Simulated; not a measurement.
# Electrostatic potential of Na/Al(100)

A slab of Na/Al(100) between vacuum on both sides (PBE, 5 × 5 k-points in the plane). The curve is the electrostatic potential energy of an electron, averaged over planes parallel to the surface; zero is the Fermi level.

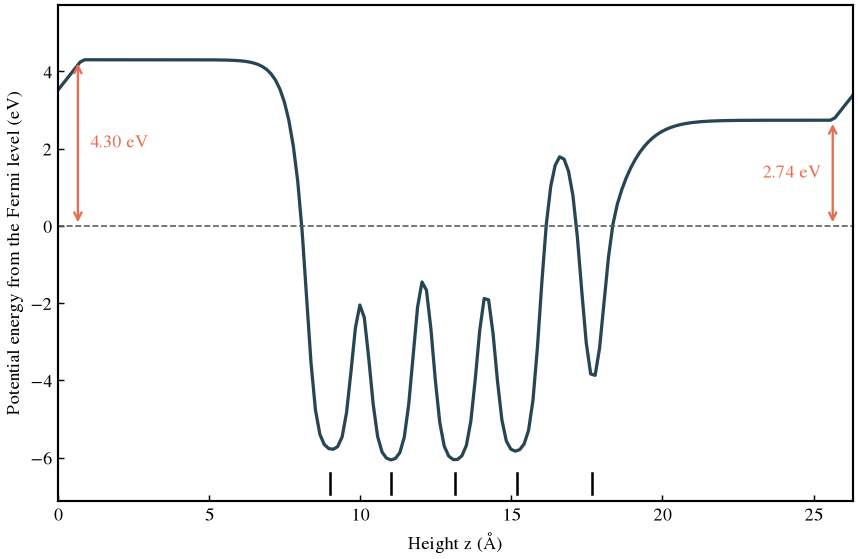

Away from the slab the potential is flat, and its height above the Fermi level is the work function: 2.74 eV on the upper face and 4.30 eV on the lower one. The difference of 1.56 eV is the step that the slab's dipole makes between its two sides. The kink at the cell's edge is the counter-step of the dipole correction. The ticks at the foot mark the five atomic layers, the adsorbate among them, 8.7 Å from the first to the last. There is one Na atom to 16.4 Å² of surface. Na sits on the upper face alone, in hollows; whether it would rather sit elsewhere isn't told here. The lower face is bare. Near the atoms the curve depends on how their cores are smoothed; only its flat parts count here. With so few layers the work function can still change by about a tenth of an eV as the slab grows.

Values given without a source come from calculations.

The run (relaxation of atoms and DOS, PBE, NaAl8, 18 atoms, k-mesh 5×5×1, cutoff 420 eV) took 89 s on 4 threads of Arm Neoverse N1, shared host.
